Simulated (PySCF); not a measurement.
C$_{4}$H$_{13}$FN$_{2}$Si$_{2}$

Input

```
{"job": {"kind": "nmr", "xc": "PBE0", "basis": "pcSseg-1"}, "charge": 0, "multiplicity": 1}
N      3.524316    -0.484816     0.708002
Si     2.747771    -0.084214    -0.776586
Si     0.906766     1.189856    -0.278061
N     -0.289991     0.207793     0.494347
C     -0.705001    -1.070793    -0.038601
C     -1.998989    -0.761583    -0.804227
C     -2.619700     0.378472     0.011341
F     -3.729194    -0.062660     0.705433
C     -1.509541     0.795588     0.996143
H      4.409254    -0.965842     0.694642
H      2.970010    -0.809311     1.483596
H      3.770065     0.665574    -1.512378
H      2.461831    -1.266242    -1.624996
H      0.399907     1.880143    -1.488428
H      1.097322     2.260554     0.708300
H     -0.922480    -1.753411     0.793459
H      0.065554    -1.512932    -0.666504
H     -1.766510    -0.418225    -1.811480
H     -2.676399    -1.611322    -0.861089
H     -2.972943     1.205907    -0.611196
H     -1.755472     0.363616     1.975007
H     -1.416987     1.873234     1.100857
```

Run with:

```sh
OMP_NUM_THREADS=1 python probes_run.py task.json out
```

Geometry: GFN2-xTB.

Level of theory: PySCF 2.14.0, PBE0/pcSseg-1, SCF density, gas phase, non-relativistic.

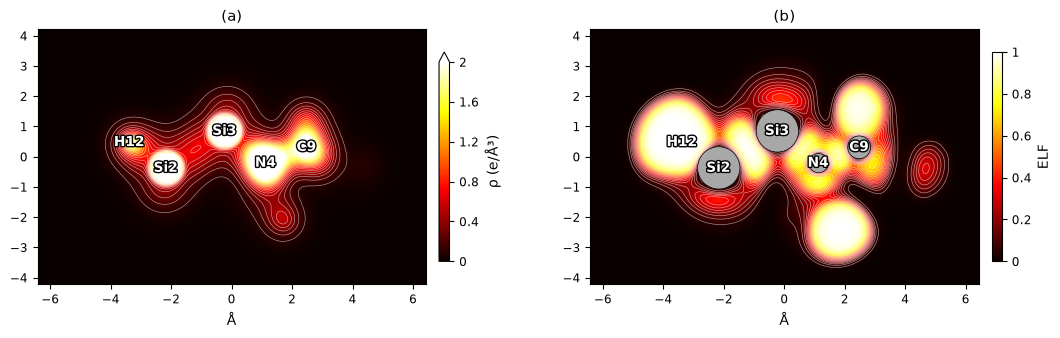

Figure 1. (a) total electron density; (b) ELF on the plane of atoms Si2, Si3 and N4. Grey discs cover the atomic cores in the ELF map.

What does the map show?

Answer. Atoms in the plane: Si, N, C and H.
C–N (1.44 Å): the density is about 1.9 e/Å³ at the midpoint; the ELF peaks at about 0.90 between the atoms; a covalent bond.
Si–N (1.73 Å): ρ is about 1.1 e/Å³ halfway; the ELF peaks at about 0.90 between the atoms (a polar covalent bond).
Si–Si (2.29 Å): the density is about 0.71 e/Å³ at the midpoint; the ELF peaks at about 1 between the atoms; localised, covalent bonding.

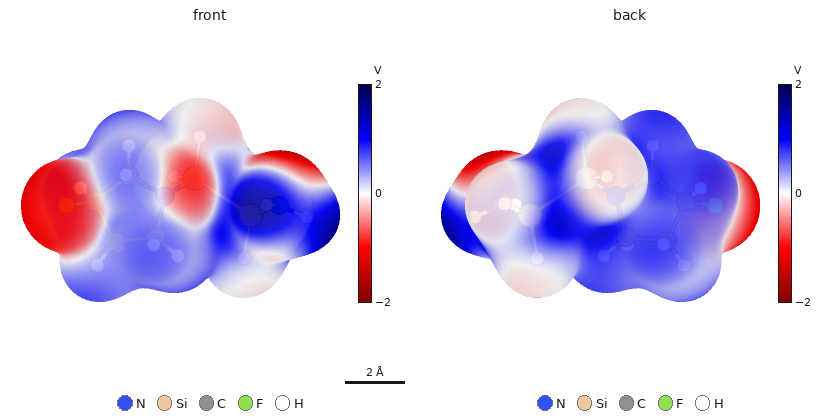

Figure 2. The molecular electrostatic potential painted on the density surface at 0.002 e/bohr³, seen from the front and from behind; the colour scale runs from red (negative) to blue (positive).

Which sites attract a positive test charge, and which a negative one?

Answer. A positive charge is drawn to the negative regions and a negative charge to the positive ones. The most negative region (about −1.4 V) lies over N1, the most positive (about +1.6 V) over H10 and H11. N1 is a likely acceptor of a hydrogen bond.

How polar is the molecule by this calculation?

Answer. Its dipole moment is 1.44 D.

Run time: the PBE0/pcSseg-1 NMR shielding run behind this (22 atoms in its input) took 73 s of wall time on one thread of Arm Neoverse V1, with a peak memory of 1 GiB. The host was shared, so the time is rough.
